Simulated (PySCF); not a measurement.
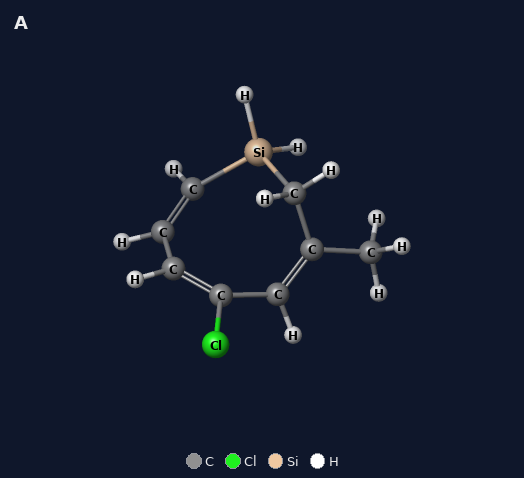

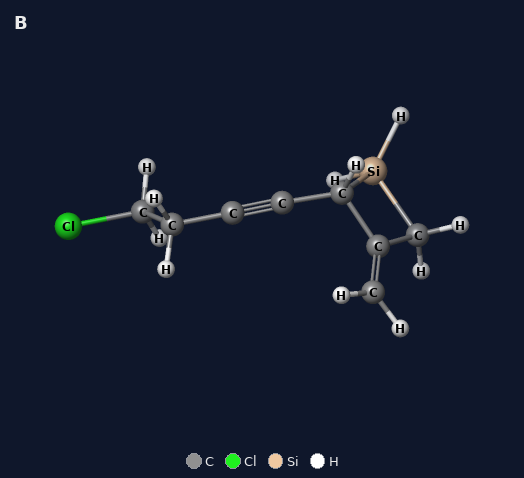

2 stationary structures of one formula. Geometries: GFN2-xTB. Electronic energies: PBE0/pcSseg-1 (PySCF 2.14.0), without zero-point energy. No frequency run is at hand to confirm each as a minimum. Each is one conformer, not always the lowest.

Question: How are they related?

Answer: They are constitutional isomers of C8H11ClSi: A `C/C1=C/C(Cl)=C\C=C/[SiH2]C1`, B `C=C1C[SiH2][C@H]1C#CCCCl`.

Question: Which structure is the most stable?

Answer: A is lowest; B lies 1.704 eV above it.

The geometry is semi-empirical. Around Si such bond lengths and angles can be off by a tenth of an ångström or more and by several degrees, and values that hang on the shape move with them.

Of two timed runs behind this (PBE0/pcSseg-1 NMR shielding; inputs of 21 atoms), the shorter took 97 s of wall time and the longer 1.9 min, on one thread of Arm Neoverse N1. The hosts were shared, so the times are rough.
